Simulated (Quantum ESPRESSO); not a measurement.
Fields calculation of PbHNO4 (part 1 of 2)

The run: fields calculation of PbHNO4 (Pmmn, 14 atoms in the cell). Method and program: Kohn-Sham DFT of a periodic cell, PBE, PseudoDojo 0.4.1 SR PBE standard, no spin polarisation (Quantum ESPRESSO 7.5).

The structure was built on a prototype by a generator; it need not be a known phase.

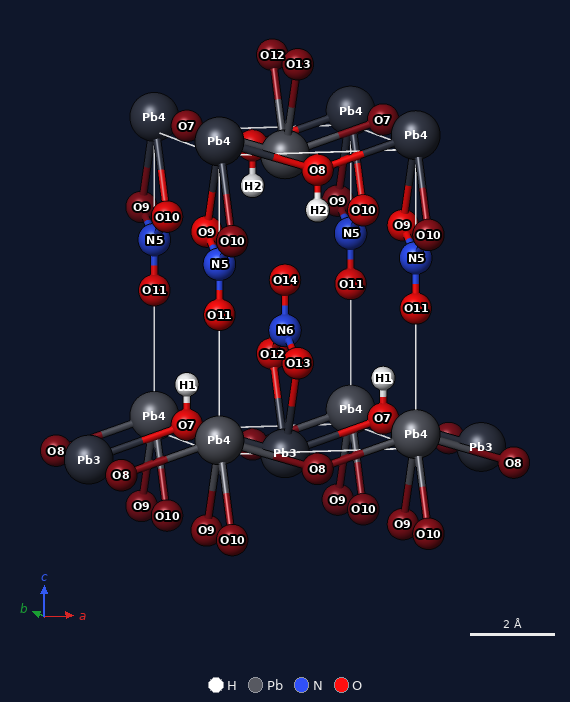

Figure 1. The structure (ball-and-stick view of the cell of the calculation, seen slightly off an axis; neighbours outside the cell are drawn fainter; atoms are numbered from 1 in the order of the input). An atom can appear more than once, as a periodic image.

Key numbers

```json
{"quantity": "outcome", "value": "converged"}
{"quantity": "space group (tolerance 0.01 Å)", "value": "Pmmn (59)"}
{"quantity": "electrons treated", "value": "88"}
{"quantity": "free energy", "value": "−8019.2422 eV"}
{"quantity": "Fermi energy", "value": "4.796 eV"}
{"quantity": "gap on the k-point mesh", "value": "2.74 eV"}
{"quantity": "pressure", "value": "−0.03 GPa"}
{"quantity": "largest force (length of the vector)", "value": "0.194 eV/Å"}
{"quantity": "hardware", "value": "4 threads of Arm Neoverse V1, 24 GiB of memory available, shared host"}
{"quantity": "wall time", "value": "1.8 min (CPU time 6.5 min)"}
{"quantity": "peak memory", "value": "0.84 GiB"}
```

Remarks

Spin–orbit coupling is left out, which matters for Pb.

Input file
```
&CONTROL
  calculation = 'scf'
  prefix = 'pwscf'
  outdir = './tmp'
  pseudo_dir = './pseudo'
  tprnfor = .true.
  tstress = .true.
  disk_io = 'low'
/
&SYSTEM
  ibrav = 0
  celldm(1) = 8
  nat = 14
  ntyp = 4
  ecutwfc = 84
  nbnd = 57
  occupations = 'smearing'
  smearing = 'fd'
  degauss = 0.00367493
/
&ELECTRONS
  conv_thr = 2.8d-09
  electron_maxstep = 120
  mixing_beta = 0.5
/
ATOMIC_SPECIES
H      1.0080 H.upf
Pb   207.2000 Pb.upf
N     14.0070 N.upf
O     15.9990 O.upf
CELL_PARAMETERS alat
  1.1632516240629  -0.0000000000000  -0.0000000000000
 -0.0000000000000   1.3221468830944  -0.0000000000000
 -0.0000000000000  -0.0000000000000   1.7110218114929
ATOMIC_POSITIONS crystal
H      0.0000000000    0.5000000000    0.1931700000
H      0.5000000000    0.0000000000    0.8068300000
Pb     0.5000000000    0.5000000000    0.9525700000
Pb     0.0000000000    0.0000000000    0.0474300000
N      0.0000000000    0.0000000000    0.6365400000
N      0.5000000000    0.5000000000    0.3634600000
O      0.0000000000    0.5000000000    0.0586000000
O      0.5000000000    0.0000000000    0.9414000000
O      0.0000000000    0.1956900000    0.7299500000
O      0.0000000000    0.8043100000    0.7299500000
O      0.0000000000    0.0000000000    0.4675000000
O      0.5000000000    0.6956900000    0.2700500000
O      0.5000000000    0.3043100000    0.2700500000
O      0.5000000000    0.5000000000    0.5325000000
K_POINTS automatic
4 4 3 0 0 0
```

File pp_density.in
```
&INPUTPP
  prefix = 'pwscf'
  outdir = './tmp'
  filplot = 'density.dat'
  plot_num = 0
/
&PLOT
  nfile = 1
  filepp(1) = 'density.dat'
  iflag = 3
  output_format = 6
  fileout = 'density.cube'
/
```

File pp_potential.in
```
&INPUTPP
  prefix = 'pwscf'
  outdir = './tmp'
  filplot = 'potential.dat'
  plot_num = 11
/
&PLOT
  nfile = 1
  filepp(1) = 'potential.dat'
  iflag = 3
  output_format = 6
  fileout = 'potential.cube'
/
```

File pp_elf.in
```
&INPUTPP
  prefix = 'pwscf'
  outdir = './tmp'
  filplot = 'elf.dat'
  plot_num = 8
/
&PLOT
  nfile = 1
  filepp(1) = 'elf.dat'
  iflag = 3
  output_format = 6
  fileout = 'elf.cube'
/
```

File pp_potential_ks.in
```
&INPUTPP
  prefix = 'pwscf'
  outdir = './tmp'
  filplot = 'potential_ks.dat'
  plot_num = 1
/
&PLOT
  nfile = 1
  filepp(1) = 'potential_ks.dat'
  iflag = 3
  output_format = 6
  fileout = 'potential_ks.cube'
/
```

Launched with:
```bash
OMP_NUM_THREADS=1 mpirun -n 4 pw.x -nk 2 -in pw.in > pw.out
OMP_NUM_THREADS=1 mpirun -n 1 pp.x -in pp_density.in > pp_density.out
OMP_NUM_THREADS=1 mpirun -n 1 pp.x -in pp_potential.in > pp_potential.out
OMP_NUM_THREADS=1 mpirun -n 1 pp.x -in pp_elf.in > pp_elf.out
OMP_NUM_THREADS=1 mpirun -n 1 pp.x -in pp_potential_ks.in > pp_potential_ks.out
```

What the program printed
```
This program is part of the open-source Quantum ESPRESSO suite
     for quantum simulation of materials; please cite
         "P. Giannozzi et al., J. Phys.:Condens. Matter 21 395502 (2009);
         "P. Giannozzi et al., J. Phys.:Condens. Matter 29 465901 (2017);
         "P. Giannozzi et al., J. Chem. Phys. 152 154105 (2020);
          URL
     in publications or presentations arising from this work. More details at

     Message from routine setup:
     using ibrav=0 with symmetry is DISCOURAGED, use correct ibrav instead

     K-points division:     npool     =       2
     Subspace diagonalization in iterative solution of the eigenvalue problem:
     a serial algorithm will be used

     --------------------
     sticks:   dense  smooth     PW     G-vecs:    dense   smooth      PW
     Min        1319    1319    366                70097    70097   10170
     Max        1320    1320    367                70100    70100   10173
     Sum        2639    2639    733               140197   140197   20343

     Using Slab Decomposition

     bravais-lattice index     =            0
     lattice parameter (alat)  =       8.0000  a.u.
     unit-cell volume          =    1347.3452 (a.u.)^3
     number of atoms/cell      =           14
     number of atomic types    =            4
     number of electrons       =        88.00
     number of Kohn-Sham states=           57
     kinetic-energy cutoff     =      84.0000  Ry
     charge density cutoff     =     336.0000  Ry
     scf convergence threshold =      2.8E-09
     mixing beta               =       0.5000
     number of iterations used =            8  plain     mixing
     Exchange-correlation= PBE
                           (   1   4   3   4   0   0   0)

     celldm(1)=   8.000000  celldm(2)=   0.000000  celldm(3)=   0.000000
     celldm(4)=   0.000000  celldm(5)=   0.000000  celldm(6)=   0.000000

     crystal axes: (cart. coord. in units of alat)
               a(1) = (   1.163252  -0.000000  -0.000000 )
               a(2) = (  -0.000000   1.322147  -0.000000 )
               a(3) = (  -0.000000  -0.000000   1.711022 )

     reciprocal axes: (cart. coord. in units 2 pi/alat)
               b(1) = (  0.859659  0.000000  0.000000 )
               b(2) = (  0.000000  0.756346  0.000000 )
               b(3) = (  0.000000  0.000000  0.584446 )

     PseudoPot. # 1 for H  read from file:
     H.upf
     Pseudo is Norm-conserving, Zval =  1.0
     Generated using ONCVPSP code by D. R. Hamann
     Using radial grid of 1166 points,  3 beta functions with:
                l(1) =   0
                l(2) =   0
                l(3) =   1

     PseudoPot. # 2 for Pb read from file:
     Pb.upf
     Pseudo is Norm-conserving + core correction, Zval = 14.0
     Generated using ONCVPSP code by D. R. Hamann
     Using radial grid of 1678 points,  6 beta functions with:
                l(1) =   0
                l(2) =   0
                l(3) =   1
                l(4) =   1
                l(5) =   2
                l(6) =   2

     PseudoPot. # 3 for N  read from file:
     N.upf
     Pseudo is Norm-conserving + core correction, Zval =  5.0
     Generated using ONCVPSP code by D. R. Hamann
     Using radial grid of 1058 points,  4 beta functions with:
                l(1) =   0
                l(2) =   0
                l(3) =   1
                l(4) =   1

     PseudoPot. # 4 for O  read from file:
     O.upf
     Pseudo is Norm-conserving + core correction, Zval =  6.0
     Generated using ONCVPSP code by D. R. Hamann
     Using radial grid of  936 points,  5 beta functions with:
                l(1) =   0
                l(2) =   0
                l(3) =   1
                l(4) =   1
                l(5) =   2

     atomic species   valence    mass     pseudopotential
     H                 1.00     1.00800     H ( 1.00)
     Pb               14.00   207.20000     Pb( 1.00)
     N                 5.00    14.00700     N ( 1.00)
     O                 6.00    15.99900     O ( 1.00)

      8 Sym. Ops., with inversion, found ( 4 have fractional translation)

   Cartesian axes

     site n.     atom                  positions (alat units)
         1        H      tau(   1) = (   0.0000000   0.6610734   0.3305181  )
         2        H      tau(   2) = (   0.5816258   0.0000000   1.3805037  )
         3        Pb     tau(   3) = (   0.5816258   0.6610734   1.6298680  )
         4        Pb     tau(   4) = (   0.0000000   0.0000000   0.0811538  )
         5        N      tau(   5) = (   0.0000000   0.0000000   1.0891338  )
         6        N      tau(   6) = (   0.5816258   0.6610734   0.6218880  )
         7        O      tau(   7) = (   0.0000000   0.6610734   0.1002659  )
         8        O      tau(   8) = (   0.5816258   0.0000000   1.6107559  )
         9        O      tau(   9) = (   0.0000000   0.2587309   1.2489604  )
        10        O      tau(  10) = (   0.0000000   1.0634160   1.2489604  )
        11        O      tau(  11) = (   0.0000000   0.0000000   0.7999027  )
        12        O      tau(  12) = (   0.5816258   0.9198044   0.4620614  )
        13        O      tau(  13) = (   0.5816258   0.4023425   0.4620614  )
        14        O      tau(  14) = (   0.5816258   0.6610734   0.9111191  )

     number of k points=    18  Fermi-Dirac smearing, width (Ry)=  0.0037
                       cart. coord. in units 2pi/alat
        k(    1) = (   0.0000000   0.0000000   0.0000000), wk =   0.0416667
        k(    2) = (   0.0000000   0.0000000   0.1948154), wk =   0.0833333
        k(    3) = (   0.0000000   0.1890864   0.0000000), wk =   0.0833333
        k(    4) = (   0.0000000   0.1890864   0.1948154), wk =   0.1666667
        k(    5) = (   0.0000000  -0.3781728   0.0000000), wk =   0.0416667
        k(    6) = (   0.0000000  -0.3781728   0.1948154), wk =   0.0833333
        k(    7) = (   0.2149148   0.0000000   0.0000000), wk =   0.0833333
        k(    8) = (   0.2149148   0.0000000   0.1948154), wk =   0.1666667
        k(    9) = (   0.2149148   0.1890864   0.0000000), wk =   0.1666667
        k(   10) = (   0.2149148   0.1890864   0.1948154), wk =   0.3333333
        k(   11) = (   0.2149148  -0.3781728   0.0000000), wk =   0.0833333
        k(   12) = (   0.2149148  -0.3781728   0.1948154), wk =   0.1666667
        k(   13) = (  -0.4298296   0.0000000   0.0000000), wk =   0.0416667
        k(   14) = (  -0.4298296   0.0000000   0.1948154), wk =   0.0833333
        k(   15) = (  -0.4298296   0.1890864   0.0000000), wk =   0.0833333
        k(   16) = (  -0.4298296   0.1890864   0.1948154), wk =   0.1666667
        k(   17) = (  -0.4298296  -0.3781728   0.0000000), wk =   0.0416667
        k(   18) = (  -0.4298296  -0.3781728   0.1948154), wk =   0.0833333

     Dense  grid:   140197 G-vectors     FFT dimensions: (  60,  64,  80)

     Initial potential from superposition of free atoms

     starting charge      87.9956, renormalised to      88.0000
     Starting wfcs are   60 randomized atomic wfcs

     Self-consistent Calculation

     iteration #  1     ecut=    84.00 Ry     beta= 0.50
     Davidson diagonalization with overlap
     ethr =  1.00E-02,  avg # of iterations =  5.8

     total energy              =    -588.50856410 Ry
     estimated scf accuracy    <       2.60181195 Ry

     iteration #  2     ecut=    84.00 Ry     beta= 0.50
     Davidson diagonalization with overlap
     ethr =  2.96E-03,  avg # of iterations =  2.5

     total energy              =    -589.20820153 Ry
     estimated scf accuracy    <       1.06445749 Ry

     iteration #  3     ecut=    84.00 Ry     beta= 0.50
     Davidson diagonalization with overlap
     ethr =  1.21E-03,  avg # of iterations =  2.0

     total energy              =    -589.38721131 Ry
     estimated scf accuracy    <       0.07225009 Ry

     iteration #  4     ecut=    84.00 Ry     beta= 0.50
     Davidson diagonalization with overlap
     ethr =  8.21E-05,  avg # of iterations =  5.5

     total energy              =    -589.40163700 Ry
     estimated scf accuracy    <       0.01684360 Ry

     iteration #  5     ecut=    84.00 Ry     beta= 0.50
     Davidson diagonalization with overlap
     ethr =  1.91E-05,  avg # of iterations =  3.8

     total energy              =    -589.40286021 Ry
     estimated scf accuracy    <       0.00213997 Ry

     iteration #  6     ecut=    84.00 Ry     beta= 0.50
     Davidson diagonalization with overlap
     c_bands:  1 eigenvalues not converged
     ethr =  2.43E-06,  avg # of iterations =  9.0

     total energy              =    -589.40328448 Ry
     estimated scf accuracy    <       0.00079794 Ry

     iteration #  7     ecut=    84.00 Ry     beta= 0.50
     Davidson diagonalization with overlap
     ethr =  9.07E-07,  avg # of iterations =  2.1

     total energy              =    -589.40341999 Ry
     estimated scf accuracy    <       0.00002721 Ry

     iteration #  8     ecut=    84.00 Ry     beta= 0.50
     Davidson diagonalization with overlap
     ethr =  3.09E-08,  avg # of iterations =  4.2

     total energy              =    -589.40342718 Ry
     estimated scf accuracy    <       0.00000383 Ry

     iteration #  9     ecut=    84.00 Ry     beta= 0.50
     Davidson diagonalization with overlap
     ethr =  4.35E-09,  avg # of iterations =  2.1

     total energy              =    -589.40342779 Ry
     estimated scf accuracy    <       0.00000026 Ry

     iteration # 10     ecut=    84.00 Ry     beta= 0.50
     Davidson diagonalization with overlap
     ethr =  2.97E-10,  avg # of iterations =  4.2

     total energy              =    -589.40342787 Ry
     estimated scf accuracy    <       0.00000006 Ry

     iteration # 11     ecut=    84.00 Ry     beta= 0.50
     Davidson diagonalization with overlap
     ethr =  7.12E-11,  avg # of iterations =  2.0

     End of self-consistent calculation

          k = 0.0000 0.0000 0.0000 ( 17563 PWs)   bands (ev):

   -22.3860 -22.3551 -17.2482 -17.2294 -16.4744 -16.4609 -14.7807 -14.7635
   -12.2487 -12.1692 -12.1533 -12.1514 -12.1455 -12.1352 -12.1315 -12.0865
   -12.0739 -11.9333  -6.6285  -6.1721  -4.5640  -4.3481  -4.2160  -4.1531
    -4.0265  -3.6756  -3.3293  -2.3870  -1.3597  -1.0148   0.0987   0.3045
     0.8828   0.9543   1.0802   1.2705   1.4295   1.5001   1.5057   1.5645
     1.7762   1.8728   2.8342   3.1420   6.2956   6.9760   8.2851   8.3695
     8.5819   9.2374   9.5932  10.1144  10.1598  10.3636  11.6471  12.4580
    13.5860

          k = 0.0000 0.0000 0.1948 ( 17576 PWs)   bands (ev):

   -22.3848 -22.3553 -17.2589 -17.2286 -16.4760 -16.4594 -14.7797 -14.7638
   -12.2487 -12.1686 -12.1534 -12.1507 -12.1394 -12.1352 -12.1185 -12.0865
   -12.0673 -11.9333  -6.5067  -6.2532  -4.5413  -4.3662  -4.2449  -4.1702
    -4.0216  -3.6767  -3.3039  -2.6929  -1.4151  -1.1011   0.0276   0.3442
     0.9808   1.2312   1.2347   1.4115   1.4675   1.5073   1.5570   1.5953
     1.7646   1.8370   2.8951   3.0761   6.3339   6.9231   7.6072   8.3470
     8.4919   9.1449  10.0645  10.0855  10.2694  10.3659  11.6958  12.1908
    14.0080

          k = 0.0000 0.1891 0.0000 ( 17511 PWs)   bands (ev):

   -22.3808 -22.3590 -17.2441 -17.2305 -16.4790 -16.4698 -14.7552 -14.7436
   -12.2307 -12.1810 -12.1652 -12.1510 -12.1483 -12.1459 -12.1320 -12.1009
   -12.0658 -11.9785  -6.5361  -6.1924  -4.5289  -4.4258  -4.3760  -4.1786
    -3.9348  -3.6883  -3.2436  -2.6448  -1.3687  -1.1187   0.2251   0.7328
     0.7514   0.8480   1.2369   1.2848   1.4425   1.4526   1.5902   1.7526
     1.9141   2.0872   2.7895   3.0557   6.4493   6.9428   7.7297   8.4385
     8.5731   8.6222   9.2013   9.7157  10.1855  10.3662  11.9302  12.5847
    13.7610

          k = 0.0000 0.1891 0.1948 ( 17519 PWs)   bands (ev):

   -22.3798 -22.3589 -17.2531 -17.2314 -16.4801 -16.4687 -14.7547 -14.7440
   -12.2307 -12.1774 -12.1615 -12.1483 -12.1481 -12.1460 -12.1234 -12.1009
   -12.0592 -11.9775  -6.4209  -6.2285  -4.5117  -4.4231  -4.3873  -4.2807
    -3.9210  -3.6973  -3.2700  -2.8910  -1.4015  -1.1894   0.1418   0.8052
     0.8119   1.1841   1.2224   1.4423   1.5263   1.5611   1.6147   1.7195
     1.8360   2.1329   2.8656   3.0055   6.4910   6.9107   7.4132   8.2381
     8.2980   8.6701   9.1108   9.7692  10.1737  10.5840  12.0230  12.3947
    13.9531

          k = 0.0000-0.3782 0.0000 ( 17506 PWs)   bands (ev):

   -22.3692 -22.3692 -17.2358 -17.2358 -16.4812 -16.4812 -14.7262 -14.7262
   -12.1874 -12.1874 -12.1851 -12.1851 -12.1474 -12.1474 -12.1265 -12.1265
   -12.0394 -12.0394  -6.3314  -6.3314  -4.4488  -4.4488  -4.4140  -4.4140
    -3.7702  -3.7702  -3.0101  -3.0101  -1.2723  -1.2723   0.5363   0.5363
     0.7268   0.7268   1.2851   1.2851   1.3828   1.3828   1.8979   1.8979
     2.4387   2.4387   2.8390   2.8390   6.7579   6.7579   7.3130   7.3130
     8.6275   8.6275   9.2629   9.2629  10.2262  10.2262  12.5206  12.5206
    13.9418

          k = 0.0000-0.3782 0.1948 ( 17488 PWs)   bands (ev):
```
